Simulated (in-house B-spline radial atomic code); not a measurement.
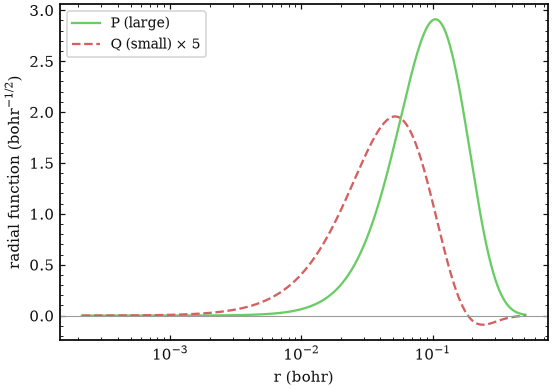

The plutonium ion Pu⁶⁹⁺; electrons: [Ar] 3d7 (open shells shared over both j by 2j + 1). The calculation used an in-house B-spline radial code at this level: Dirac-Hartree-Fock, average of configuration, Fermi nucleus, basis-set limit.

The plot shows the large and small radial components of the 3d3/2 spinor.

**Read the plot.**

The spinor has κ = 2: the large component has l = 2 and 0 radial nodes, the small one has l = 1. The small component carries 1.0 % of the norm; ⟨r⟩ = 0.125 bohr and the eigenvalue is −8591 eV.

Timing: a run of the calculation behind this needed 0.56 s on one thread (processor not recorded).
